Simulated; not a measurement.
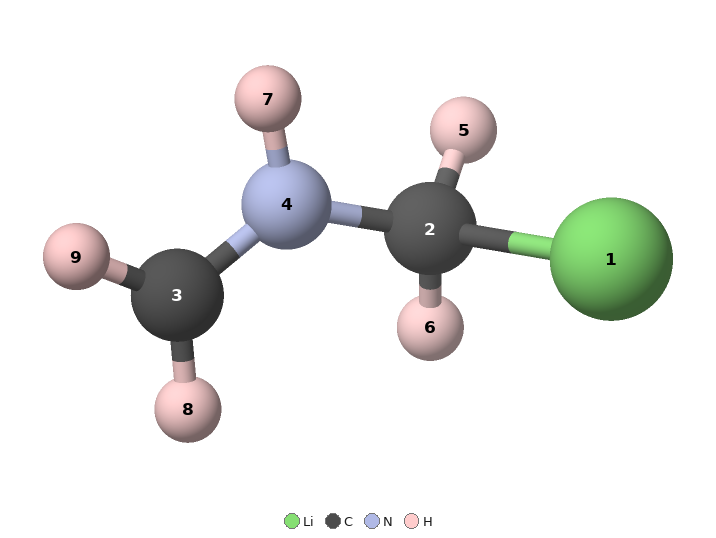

The species has charge +1 and is a spin singlet. The geometry was computed by an optimisation with PBE0-D4/def2-TZVP. No frequency run is at hand to confirm it as a minimum.

List the bonds and their lengths.

```json
{"bond": "Li1–C2", "length (Å)": "2.071"}
{"bond": "C2–N4", "length (Å)": "1.407"}
{"bond": "C2–H5", "length (Å)": "1.092"}
{"bond": "C2–H6", "length (Å)": "1.091"}
{"bond": "C3–N4", "length (Å)": "1.283"}
{"bond": "C3–H8", "length (Å)": "1.083"}
{"bond": "C3–H9", "length (Å)": "1.081"}
{"bond": "N4–H7", "length (Å)": "1.016"}
```

Timing: the PBE0-D4/def2-TZVP run behind this (9 atoms in its input) needed 14 s (wall time) on 2 threads of AMD EPYC 9R14. The host was shared, and the program was a development build.
